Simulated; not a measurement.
**CrWN2: from a guess to a relaxed structure**

Where does this trial cell of CrWN2 go when cell and atoms are let free?

Method: DFT PBE, scalar-relativistic, plane waves, PAW.

### 1 The structure to begin with

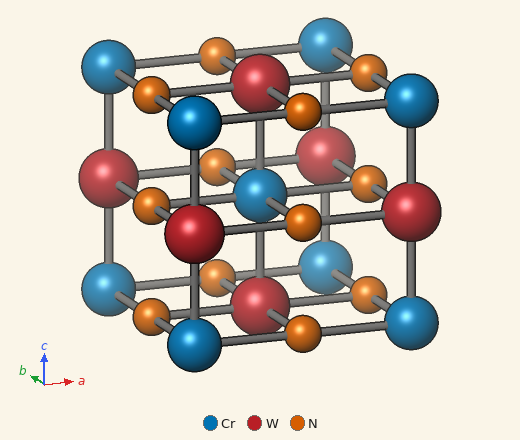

Start, viewed slightly off an axis; chromium blue, tungsten red, nitrogen orange. Atoms on the faces are drawn again on the opposite ones. The cell drawn here is the conventional one.

As a file:

```cif
data_structure
_symmetry_space_group_name_H-M 'I4/mmm'
_symmetry_Int_Tables_number 139
_cell_length_a 4.9270
_cell_length_b 4.9270
_cell_length_c 4.8545
_cell_angle_alpha 90.000
_cell_angle_beta 90.000
_cell_angle_gamma 90.000
_cell_volume 117.84
loop_
_atom_site_label
_atom_site_type_symbol
_atom_site_symmetry_multiplicity
_atom_site_Wyckoff_symbol
_atom_site_fract_x
_atom_site_fract_y
_atom_site_fract_z
_atom_site_occupancy
Cr1 Cr 2 a 0.00000 0.00000 0.00000 1
W1 W 2 b 0.00000 0.00000 0.50000 1
N1 N 4 c 0.00000 0.50000 0.00000 1
```

The cell is invented: random cell by space group and Wyckoff sites (I4/mmm, No. 139). Its size is a rough estimate.

### 2 Probe: one point on a coarse mesh

input.yaml reads:

```yaml
crystal:
  lattice:
    - [-2.46347687, 2.46347687, 2.42725516]
    - [2.46347687, -2.46347687, 2.42725516]
    - [2.46347687, 2.46347687, -2.42725516]
  atoms:
    - { symbol: Cr, position: [0.0, 0.0, 0.0], spin: 3.0 }
    - { symbol: W, position: [0.5, 0.5, 0.0] }
    - { symbol: "N", position: [0.5, 0.0, 0.5] }
    - { symbol: "N", position: [0.0, 0.5, 0.5] }
basis:
  ecutwfc: 420
kpoints:
  mp_grid: { grid: [6, 6, 6] }
hamiltonian:
  xc: pbe
scf:
  occupations: { method: gaussian, width: 0.1 }
  lower_state_search: "off"
output:
  forces: true
  stress: true
  eigenvalues: true
  populations: true
magnetization:
  spin_polarized: true
```

The run is started by

```console
> dft run input.yaml --threads 1 --pin off --max-ram 2560MiB --backend cpu --events-out ev --progress --plain --runs-dir out
```

What it wrote, cut to the lines that bear on the results:

```text
Warning: RAYON_NUM_THREADS=1 ignored (pool sized by the plan → 1); use --threads N
[...]
Pseudopotentials: kind: paw
Pseudopotential: Cr, paw, valence charge 14, recommended cutoff 420 eV (normal), Cr.paw
Pseudopotential: W, paw, valence charge 14, recommended cutoff 420 eV (normal), W.paw
Pseudopotential: N, paw, valence charge 5, recommended cutoff 420 eV (normal), N.paw
Functional definition: PBE
[...]
Crystal: 4 atoms, lattice volume = 58.921 Å³
Basis set: ecut = 420 eV, 1149 PW (Γ), exchange–correlation on 60×60×60 points (8 copies of the dense FFT grid, shifted against one another)
Bands: 25, of which v1, the nominal top of the filled ones, is band 19 counted from 1 (18 counted from 0)
Symmetry: 16 space group operations
Space group: I4/mmm (ITA 139), of the structure as read, at distance tolerance 3.9e-5 Å
Magnetic group: BNS 139.531 (UNI 1191), of the structure as read, at distance tolerance 3.9e-5 Å
k-points: 30 of 216
[...]
Starting moments: Σ|m| = 3 μB on 1 of 4 sites
[...]
SCF iter   1: F=—  HF=-14525.729486 eV  |F-HF|=—  |Δ(HF+E_count)|=         —  Δρ=9.41e-2 (↑9.19e-2 ↓9.41e-2)  dr2=2.96e1  dr2_m=1.59e-1  M=2.242 μB ∫|m|=2.779 μB  β_m=0.30  ethr=3.10e-3  ⟨swp⟩=5.0  Hψ=5393  notcnv=0
[...]
spin=Collinear: Kerker preconditioning applied to the charge; magnetization (m = ρ↑ − ρ↓) channel mixes plain (no charge-response kernel on spin).
[...]
SCF iter  14: F=-14523.441727 eV  HF=-14523.441727 eV  |F-HF|=3.37e-8  |Δ(HF+E_count)|=   1.35e-7  Δρ=5.41e-6 (↑5.41e-6 ↓2.37e-6)  dr2=3.22e-8  dr2_m=3.09e-9  M=1.658 μB ∫|m|=3.919 μB  ethr=2.63e-10  ⟨swp⟩=8.2  Hψ=6183  notcnv=0
[...]
SCF converged after 14 iterations
Magnetization: 1.6585 μB (19.8292 up, 18.1708 down)
Absolute magnetization: 3.9235 μB (∫|ρ↑−ρ↓|, with the PAW one-centre terms)
Spin contamination: 0.7220 ħ² per cell (⟨S²⟩ above its minimum at these occupations)
Per-site moments (μB) at R_I (Å): [(2.4036388490190594, 1.0012427535), (-0.7389154886624616, 1.0012427535), (0.03177363468410859, 1.0012427535), (0.0317736346841087, 1.0012427535)]
Free energy (F): -14523.441727 eV
[...]
E sigma→0 (E₀):  -14523.436469 eV
Entropy (-TS):   -0.010516 eV (-2.629 meV/atom)
Fermi energy:    10.976631 eV
[...]
--- Forces (eV/Å), atoms counted from 1 ---
  atom   1  Cr    -0.00000000     0.00000000     0.00000000
  atom   2  W     -0.00000000     0.00000000    -0.00000000
  atom   3  N      0.00000000     0.00000000     0.00000000
  atom   4  N      0.00000000     0.00000000     0.00000000
[...]
--- Stress (GPa, compression-positive) ---
      -55.964285       0.000000       0.000000
        0.000000     -55.964285      -0.000000
        0.000000       0.000000       1.408953
  P = ⅓ Tr σ = -36.8399 GPa (-368.399 kbar)
--- Band table (eV; the first three rows and the last of 60) ---
[... band rows left out ...]
[...]
--- Löwdin populations: 4 sites ---
  site symbol       q [e]    m [muB]
     0     Cr     13.3267     2.7256
     1      W     13.1665    -1.1680
     2      N      5.6759     0.0441
     3      N      5.6759     0.0441
  spilling = 0.004082 (of n_electrons = 38.000000)
```

Wall time 14 s (1 thread of Intel Xeon at 2.50GHz (Skylake/Cascade Lake), shared host); peak memory 0.42 GiB.

Per atom:

```csv
atom,moment in the atom's sphere (μB),Löwdin electrons
Cr1,2.40,13.33
W2,-0.74,13.17
N3,0.03,5.68
N4,0.03,5.68
```

The Löwdin counts miss 0.16 of the 38 electrons, which the atomic orbitals do not span, so they are no charges.

Read-out: pressure -36.8 GPa, largest force 0.00 eV/Å, gap on this mesh none (metal). A cheap, loose relaxation comes first.

### 3 Coarse relaxation

Edit input.yaml of step 2 so:

```diff
@@ -26 +26,6 @@
   spin_polarized: true
+relax:
+  adjacent_minimum: "off"
+  f_tol: 0.04
+  max_steps: 70
+  cell: { stress_tol: 0.4 }
```

The run is started by

```console
> dft run input.yaml --threads 1 --pin off --max-ram 2560MiB --backend cpu --events-out ev --progress --plain --runs-dir out
```

What it wrote:

```text
Warning: RAYON_NUM_THREADS=1 ignored (pool sized by the plan → 1); use --threads N
Engine: dft, x86_64-unknown-linux-gnu
[... 5 set-up lines as earlier in the session ...]
  parameter kappa = 0.804
  parameter beta = 0.06672455060314922
  exchange = pbe_x(kappa = kappa, mu = beta*pi^2/3)
  correlation = pbe_c(beta = beta)
Crystal: 4 atoms, lattice volume = 58.921 Å³
Basis set: ecut = 420 eV, 1149 PW (Γ), exchange–correlation on 60×60×60 points (8 copies of the dense FFT grid, shifted against one another)
Bands: 25, of which v1, the nominal top of the filled ones, is band 19 counted from 1 (18 counted from 0)
[... 2 set-up lines as earlier in the session ...]
Magnetic group: BNS 139.531 (UNI 1191), of the structure as read, at distance tolerance 3.9e-5 Å
k-points: 30 of 216
Non-local potential: Cr, projectors of the file, l = 0: 3, l = 1: 2, l = 2: 3, l = 3: 1
Non-local potential: W, projectors of the file, l = 0: 3, l = 1: 2, l = 2: 2, l = 3: 1
Non-local potential: N, projectors of the file, l = 0: 2, l = 1: 2, l = 2: 1
PAW form: soft (Blöchl's): semilocal exchange-correlation on the pseudo side does not see the compensation charge
PAW one-centre angular grid: Cr, 590 points (default); XC on 64 Gauss nodes
PAW one-centre angular grid: W, 590 points (default); XC on 64 Gauss nodes
PAW one-centre angular grid: N, 110 points (default); XC on 64 Gauss nodes
Initial density: superposition of atomic densities (chi_scale 0.1, normalization cell, long waves kept (reshape's long-wave potential 0.01 eV rms))
Starting moments: Σ|m| = 3 μB on 1 of 4 sites
Initial wavefunctions: pseudopotential atomic-orbital guess
Functional: x = pbe(κ = 0.804, μ = 0.2195149727645171), c = pbe(β = 0.06672455060314922)
SCF iter   1: F=—  HF=-14525.729486 eV  |F-HF|=—  |Δ(HF+E_count)|=         —  Δρ=9.41e-2 (↑9.19e-2 ↓9.41e-2)  dr2=2.96e1  dr2_m=1.59e-1  M=2.242 μB ∫|m|=2.779 μB  β_m=0.30  ethr=3.10e-3  ⟨swp⟩=5.0  Hψ=5393  notcnv=0
preconditioner: auto → Kerker (q_TF=auto, 2.536 Å⁻¹)  [metal: Δε(μ)=0.011 eV  Ē_g=6.111 eV  σ=0.100 eV  W_gap=0.06  n_scr=12 (ndim 8)  ℏωp=22.7 eV  f_vac=0.000  D(μ)=2.69/eV (n_scr^D=18)]
spin=Collinear: Kerker preconditioning applied to the charge; magnetization (m = ρ↑ − ρ↓) channel mixes plain (no charge-response kernel on spin).
SCF iter   2: F=—  HF=-14524.834939 eV  |F-HF|=—  |Δ(HF+E_count)|=   8.95e-1  Δρ=1.38e-1 (↑1.38e-1 ↓5.30e-2)  dr2=2.23e1  dr2_m=1.44e0  M=1.034 μB ∫|m|=1.954 μB  β_m=0.30  ethr=3.10e-3  ⟨swp⟩=3.1  Hψ=3567  notcnv=0  defer=66
SCF iter   3: F=—  HF=-14523.564760 eV  |F-HF|=—  |Δ(HF+E_count)|=    1.27e0  Δρ=2.70e-2 (↑2.70e-2 ↓2.37e-2)  dr2=1.52e0  dr2_m=5.80e-2  M=2.054 μB ∫|m|=3.150 μB  β_m=0.30  ethr=3.10e-3  ⟨swp⟩=2.6  Hψ=3786  notcnv=0  defer=58
SCF iter   4: F=—  HF=-14523.408462 eV  |F-HF|=—  |Δ(HF+E_count)|=   1.56e-1  Δρ=2.06e-2 (↑1.59e-2 ↓2.06e-2)  dr2=8.75e-1  dr2_m=5.97e-2  M=1.804 μB ∫|m|=3.193 μB  β_m=0.30  ethr=3.10e-3  ⟨swp⟩=2.8  Hψ=3004  notcnv=0  defer=57
SCF iter   5: F=—  HF=-14523.381449 eV  |F-HF|=—  |Δ(HF+E_count)|=   2.70e-2  Δρ=1.08e-2 (↑1.08e-2 ↓7.95e-3)  dr2=1.02e-1  dr2_m=3.02e-2  M=1.893 μB ∫|m|=3.294 μB  β_m=0.30  ethr=2.30e-3  ⟨swp⟩=2.3  Hψ=2294  notcnv=0  defer=56
Mixer restart at iter 5: flushing history
spin-set hold released at iteration 5 (the charge has settled, or the pull on large starting moments outlasts its swing): the magnetisation degrees of freedom join the quasi-Newton model from the next iteration; the mixer history was flushed
SCF iter   6: F=—  HF=-14523.391491 eV  |F-HF|=—  |Δ(HF+E_count)|=   1.00e-2  Δρ=9.00e-3 (↑7.60e-3 ↓9.00e-3)  dr2=5.44e-2  dr2_m=2.31e-2  M=1.813 μB ∫|m|=3.344 μB  β_m=0.46  ethr=2.68e-4  ⟨swp⟩=1.6  Hψ=1844  notcnv=0  defer=56
SCF iter   7: F=—  HF=-14523.412585 eV  |F-HF|=—  |Δ(HF+E_count)|=   2.11e-2  Δρ=1.04e-2 (↑1.04e-2 ↓4.54e-3)  dr2=8.35e-2  dr2_m=2.04e-2  M=1.827 μB ∫|m|=3.480 μB  β_m=0.43  ethr=1.43e-4  ⟨swp⟩=2.1  Hψ=2123  notcnv=0  defer=56
SCF iter   8: F=—  HF=-14523.427124 eV  |F-HF|=—  |Δ(HF+E_count)|=   1.45e-2  Δρ=4.79e-3 (↑4.79e-3 ↓4.67e-3)  dr2=2.40e-2  dr2_m=7.11e-3  M=1.710 μB ∫|m|=3.576 μB  β_m=0.46  ethr=1.43e-4  ⟨swp⟩=2.1  Hψ=2170  notcnv=0  defer=58
SCF iter   9: F=—  HF=-14523.437753 eV  |F-HF|=—  |Δ(HF+E_count)|=   1.06e-2  Δρ=3.50e-3 (↑3.50e-3 ↓2.29e-3)  dr2=3.42e-3  dr2_m=3.80e-3  M=1.674 μB ∫|m|=3.758 μB  β_m=0.73  ethr=6.33e-5  ⟨swp⟩=2.1  Hψ=2197  notcnv=0  defer=59
SCF iter  10: F=—  HF=-14523.441367 eV  |F-HF|=—  |Δ(HF+E_count)|=   3.61e-3  Δρ=1.65e-3 (↑1.65e-3 ↓7.02e-4)  dr2=1.35e-3  dr2_m=5.82e-4  M=1.666 μB ∫|m|=3.869 μB  β_m=0.80  ethr=8.99e-6  ⟨swp⟩=2.0  Hψ=2412  notcnv=0  defer=59
SCF iter  11: F=—  HF=-14523.441723 eV  |F-HF|=—  |Δ(HF+E_count)|=   3.56e-4  Δρ=2.50e-4 (↑2.50e-4 ↓1.98e-4)  dr2=9.83e-5  dr2_m=8.98e-6  M=1.655 μB ∫|m|=3.915 μB  β_m=0.90  ethr=3.55e-6  ⟨swp⟩=2.2  Hψ=2282  notcnv=0  defer=59
SCF iter  12: F=—  HF=-14523.441724 eV  |F-HF|=—  |Δ(HF+E_count)|=   1.11e-6  Δρ=6.93e-5 (↑5.62e-5 ↓6.93e-5)  dr2=1.61e-6  dr2_m=1.75e-6  M=1.658 μB ∫|m|=3.916 μB  β_m=0.95  ethr=2.59e-7  ⟨swp⟩=1.5  Hψ=1538  notcnv=0  defer=62
SCF iter  13: F=—  HF=-14523.441727 eV  |F-HF|=—  |Δ(HF+E_count)|=   2.37e-6  Δρ=2.43e-5 (↑2.43e-5 ↓1.64e-5)  dr2=3.07e-7  dr2_m=1.60e-7  M=1.658 μB ∫|m|=3.918 μB  β_m=0.97  ethr=4.22e-9  ⟨swp⟩=2.1  Hψ=2301  notcnv=0  defer=62
SCF iter  14: F=-14523.441727 eV  HF=-14523.441727 eV  |F-HF|=3.37e-8  |Δ(HF+E_count)|=   1.35e-7  Δρ=5.41e-6 (↑5.41e-6 ↓2.37e-6)  dr2=3.22e-8  dr2_m=3.09e-9  M=1.658 μB ∫|m|=3.919 μB  ethr=2.63e-10  ⟨swp⟩=8.2  Hψ=6183  notcnv=0
SCF 1 converged in 14 iterations: F = -14523.441727 eV  dr2 = 3.22e-8
relax step   1: F+E_penalty+E_count = -14523.44172682 eV  Δ(F+E_penalty+E_count) = +0.000e0 eV  max|allowed force component| = 8.449e-30 eV/Å  Δτ_max = 0.0000 Å  P = -36.840 GPa  Ω = 58.921 Å³  (14 SCF iters, dr2 threshold 1.00e-7 eV, accepted)
[... from here on, the SCF cycles and remarks between the steps are left out ...]
relax step   2: F+E_penalty+E_count = -14525.44392760 eV  Δ(F+E_penalty+E_count) = -2.002e0 eV  max|allowed force component| = 1.437e-29 eV/Å  Δτ_max = 0.0000 Å  P = -35.465 GPa  Ω = 53.375 Å³  energy of the carried Pulay correction = +1.230e-2 eV  (11 SCF iters, dr2 threshold 4.00e-7 eV, accepted)
relax step   3: F+E_penalty+E_count = -14527.34808214 eV  Δ(F+E_penalty+E_count) = -1.904e0 eV  max|allowed force component| = 1.437e-29 eV/Å  Δτ_max = 0.0000 Å  P = -27.679 GPa  Ω = 48.460 Å³  energy of the carried Pulay correction = +2.432e-2 eV  (12 SCF iters, dr2 threshold 4.00e-7 eV, accepted)
relax step   4: F+E_penalty+E_count = -14529.11827400 eV  Δ(F+E_penalty+E_count) = -1.770e0 eV  max|allowed force component| = 1.417e-29 eV/Å  Δτ_max = 0.0000 Å  P = -13.118 GPa  Ω = 44.536 Å³  energy of the carried Pulay correction = +3.498e-2 eV  (11 SCF iters, dr2 threshold 4.00e-7 eV, accepted)
relax step   5: F+E_penalty+E_count = -14530.19798140 eV  Δ(F+E_penalty+E_count) = -1.080e0 eV  max|allowed force component| = 5.428e-29 eV/Å  Δτ_max = 0.0000 Å  P = +11.088 GPa  Ω = 42.026 Å³  energy of the carried Pulay correction = +4.262e-2 eV  (14 SCF iters, dr2 threshold 4.00e-7 eV, accepted)
relax step   6: F+E_penalty+E_count = -14530.44226907 eV  Δ(F+E_penalty+E_count) = -2.443e-1 eV  max|allowed force component| = 7.371e-30 eV/Å  Δτ_max = 0.0000 Å  P = +4.830 GPa  Ω = 43.996 Å³  energy of the carried Pulay correction = +3.779e-2 eV  (10 SCF iters, dr2 threshold 4.00e-7 eV, accepted)
relax step   7: F+E_penalty+E_count = -14530.50770959 eV  Δ(F+E_penalty+E_count) = -6.544e-2 eV  max|allowed force component| = 7.251e-30 eV/Å  Δτ_max = 0.0000 Å  P = -0.079 GPa  Ω = 46.009 Å³  energy of the carried Pulay correction = +3.308e-2 eV  (10 SCF iters, dr2 threshold 4.00e-7 eV, accepted)
relax step   8: F+E_penalty+E_count = -14530.50807432 eV  Δ(F+E_penalty+E_count) = -3.647e-4 eV  max|allowed force component| = 3.806e-29 eV/Å  Δτ_max = 0.0000 Å  P = +0.014 GPa  Ω = 45.921 Å³  energy of the carried Pulay correction = +3.328e-2 eV  (6 SCF iters, dr2 threshold 4.00e-7 eV, accepted)
relax step   9: F+E_penalty+E_count = -14530.56344297 eV  Δ(F+E_penalty+E_count) = -5.537e-2 eV  max|allowed force component| = 5.830e-30 eV/Å  Δτ_max = 0.0000 Å  P = +1.309 GPa  Ω = 45.921 Å³  stress off target by 4.40e0 GPa  SCF on the basis re-selected at this cell (its energy is not comparable with the rows above)  (8 SCF iters)
relax step  10: F+E_penalty+E_count = -14530.57389024 eV  Δ(F+E_penalty+E_count) = -1.045e-2 eV  max|allowed force component| = 7.100e-30 eV/Å  Δτ_max = 0.0000 Å  P = +0.505 GPa  Ω = 46.582 Å³  energy of the carried Pulay correction = -1.766e-3 eV  (8 SCF iters, dr2 threshold 4.00e-7 eV, accepted)
relax step  11: F+E_penalty+E_count = -14530.57434383 eV  Δ(F+E_penalty+E_count) = -4.536e-4 eV  max|allowed force component| = 5.756e-29 eV/Å  Δτ_max = 0.0000 Å  P = -0.031 GPa  Ω = 46.940 Å³  energy of the carried Pulay correction = -2.714e-3 eV  (7 SCF iters, dr2 threshold 4.00e-7 eV, accepted)
relax step  12: F+E_penalty+E_count = -14530.57747828 eV  Δ(F+E_penalty+E_count) = -3.134e-3 eV  max|allowed force component| = 3.205e-29 eV/Å  Δτ_max = 0.0000 Å  P = +0.075 GPa  Ω = 46.940 Å³  stress off target by 1.96e-1 GPa  SCF on the basis re-selected at this cell (its energy is not comparable with the rows above)  (6 SCF iters)
basis re-selected at this cell: Δ(F+E_penalty+E_count) = -3.134e-3 eV, ΔP = +0.106 GPa vs the last step (what re-selecting the basis moved, of the pressure what is left beyond the Pulay correction that the steps carried, after the strain that the cell walked since its last selection, with what the two solves' SCF thresholds leave and, on support functions, any second-order correction that the steps lacked; it is no measure of the basis error at this ecutwfc). The dense FFT grid was sized anew with the basis: this SCF ran on 30×30×30 points, the steps before it on 27×27×27, so part of this shift can come from that change (see relax.cell in the input reference). This SCF's stress stands 1.96e-1 GPa from its target on what of the cell is left free (relax.cell.stress_tol is 4.00e-1 GPa) and its largest allowed force component is 3.20e-29 eV/Å (relax.f_tol is 4.00e-2 eV/Å): within both
SCF converged after 6 iterations
Magnetization: 1.8493 μB (19.9247 up, 18.0753 down)
Absolute magnetization: 2.7554 μB (∫|ρ↑−ρ↓|, with the PAW one-centre terms)
Spin contamination: 0.3422 ħ² per cell (⟨S²⟩ above its minimum at these occupations)
Per-site moments (μB) at R_I (Å): [(1.8297158959675142, 0.8246938496603959), (-0.19147377864840112, 0.824693849660396), (0.0229386998800416, 0.824693849660396), (0.022938699880041703, 0.8246938496603959)]
Free energy (F): -14530.577478 eV
Harris-Foulkes:  -14530.577478 eV  (|F-HF|=2.17e-9)
Internal energy: -14530.560857 eV  (E = F + TS)
E sigma→0 (E₀):  -14530.569168 eV
Entropy (-TS):   -0.016622 eV (-4.155 meV/atom)
Fermi energy:    15.007340 eV
--- Per-component energies (eV) ---
  E_band       = -345.913929
  E_kinetic    = 1050.931500
  E_local      = -2760.667920  (includes V_loc(G=0)·N_el)
  E_nonlocal   = 172.281269
  E_hartree    = 1080.422482
  E_xc         = -524.256625
  E_vxc        = -566.328440  (∫ρ·V_xc dr)
  E_paw        = -10012.598757  (= ΣΔE_a)
  E_vpaw       = -402.976367  (= ΣTr[D̂ρ^β])
  E_aug_tail   = 0.000466  (compensation charges beyond the density's cutoff)
  E_ewald      = -3536.673273
  E_smearing   = -0.016622  (= −TS)
  E_closure    = -0.000000  (closes the sum)
  Σ components = -14530.577478   (vs F -14530.577478, Δ=0.00e0)
--- Forces (eV/Å), atoms counted from 1 ---
  atom   1  Cr     0.00000000     0.00000000     0.00000000
  atom   2  W      0.00000000     0.00000000     0.00000000
  atom   3  N      0.00000000     0.00000000    -0.00000000
  atom   4  N      0.00000000    -0.00000000    -0.00000000
  max |Σ_I F_I| component: 7.02e-29 eV/Å
--- Stress (GPa, compression-positive) ---
        0.014230      -0.000000       0.000000
       -0.000000       0.014230       0.000000
        0.000000       0.000000       0.195725
  P = ⅓ Tr σ = 0.0747 GPa (0.747 kbar)
--- Band table (eV; the first three rows and the last of 60) ---
  k-point 0 ↑: bands = ["-59.6163", "-57.8938", "-29.3481", "-29.3481", "-29.1095", "-24.0403", "-24.0403", "-23.5440", "-1.9193", "-0.3866", "11.0207", "11.0207", "11.1185", "11.2481", "11.7240", "12.0896", "12.0896", "12.8079", "12.8079", "13.1947", "14.9356", "15.7224", "15.7224", "16.4916", "16.8468"]
[... 1 line left out ...]
  k-point 2 ↑: bands = ["-59.6153", "-57.8943", "-29.3540", "-29.3532", "-29.1110", "-24.0720", "-24.0565", "-23.5470", "-0.2688", "0.6900", "7.5836", "7.8918", "8.7758", "8.8407", "9.8864", "11.7003", "12.0050", "13.6920", "14.5324", "14.9662", "16.8042", "17.4347", "17.5856", "18.5676", "18.8755"]
[... 1 line left out ...]
--- Relaxed structure (10 steps of the walk, 10 accepted, 2 SCFs on fresh bases) ---
  F+E_penalty+E_count = -14530.57747828 eV   max|allowed force component| = 3.205e-29 eV/Å   (the final SCF, on the basis selected at the relaxed cell)
  cell:  # Å, volume = 46.9398 Å³
    - [-1.999257817358536, 1.999257817358536, 2.935915547624764]
    - [1.999257817358536, -1.999257817358536, 2.935915547624764]
    - [1.999257817358536, 1.999257817358536, -2.935915547624764]
  atoms:
    - { symbol: Cr, position: [-5.575570520107953e-38, 1.3574758028309002e-35, 1.355774548848069e-35] }
    - { symbol: W, position: [0.5, 0.5, 8.369900376514798e-36] }
    - { symbol: N, position: [0.49999999999999994, 1.8699168072629553e-35, 0.49999999999999994] }
    - { symbol: N, position: [3.312820764074119e-35, 0.49999999999999994, 0.49999999999999994] }
--- Löwdin populations: 4 sites ---
  site symbol       q [e]    m [muB]
     0     Cr     13.3665     2.2512
     1      W     13.1068    -0.4794
     2      N      5.6896     0.0327
     3      N      5.6896     0.0327
  spilling = 0.003880 (of n_electrons = 38.000000)
```

It took 2.1 min on 1 thread of Intel Xeon at 2.50GHz (Skylake/Cascade Lake), shared host; peak memory 0.43 GiB.

The steps of the relaxation:

| step | energy from step 1 (eV/cell) | largest force component (eV/Å) | pressure (GPa) | volume (Å³) |
| --- | --- | --- | --- | --- |
| 1 | 0.0000 | 0.0000 | -36.84 | 58.92 |
| 2 | -2.0022 | 0.0000 | -35.47 | 53.38 |
| 3 | -3.9064 | 0.0000 | -27.68 | 48.46 |
| 4 | -5.6765 | 0.0000 | -13.12 | 44.54 |
| 5 | -6.7563 | 0.0000 | 11.09 | 42.03 |
| 6 | -7.0005 | 0.0000 | 4.83 | 44.00 |
| 7 | -7.0660 | 0.0000 | -0.08 | 46.01 |
| 8 | -7.0663 | 0.0000 | 0.01 | 45.92 |
| 9 | -7.1217 | 0.0000 | 1.31 | 45.92 |
| 10 | -7.1322 | 0.0000 | 0.50 | 46.58 |
| 11 | -7.1326 | 0.0000 | -0.03 | 46.94 |
| 12 | -7.1358 | 0.0000 | 0.07 | 46.94 |

Step 1 is the start. Steps 9, 12 each repeat the geometry before them on a plane-wave basis chosen anew, so the energy can jump there without any move.

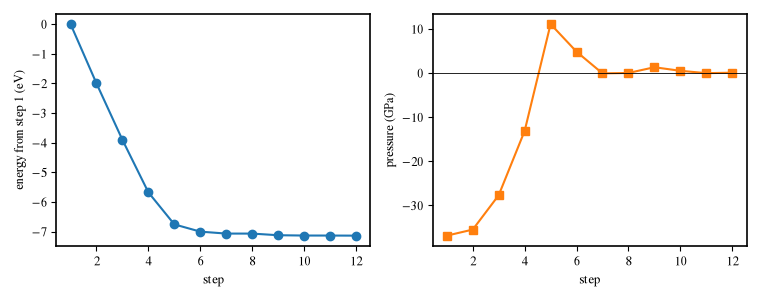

Energy and pressure along the relaxation.

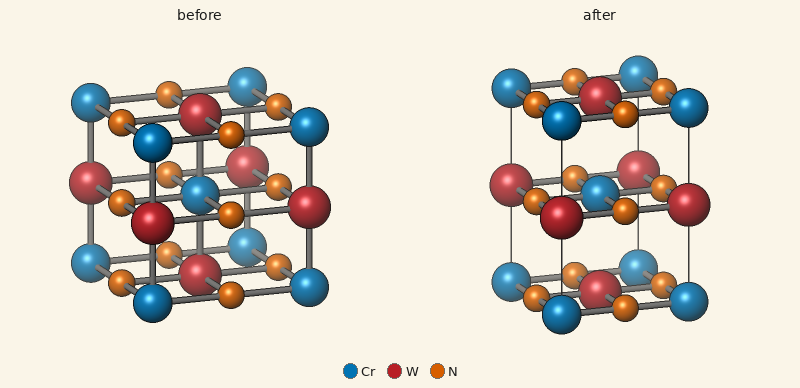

Before and after, at one scale.

Lengths and angles in the start's conventional setting:

|  | before | after | change |
| --- | --- | --- | --- |
| a (Å) | 4.927 | 3.999 | -18.8 % |
| b (Å) | 4.927 | 3.999 | -18.8 % |
| c (Å) | 4.855 | 5.872 | +21.0 % |
| volume (Å³/atom) | 14.73 | 11.73 | -20.3 % |
| shortest distance (Å) | 2.427 | 1.999 | -17.6 % |
| space group (0.01 Å) | I4/mmm | I4/mmm | same |

Forces and stress were held to the start's 16 operations: a distortion of lower symmetry was not tested.

By site:

```
atom  moment in the atom's sphere (μB)  Löwdin electrons
 Cr1                              1.83             13.37
  W2                             -0.19             13.11
  N3                              0.02              5.69
  N4                              0.02              5.69
```

(Continued in part 2 of 2.)
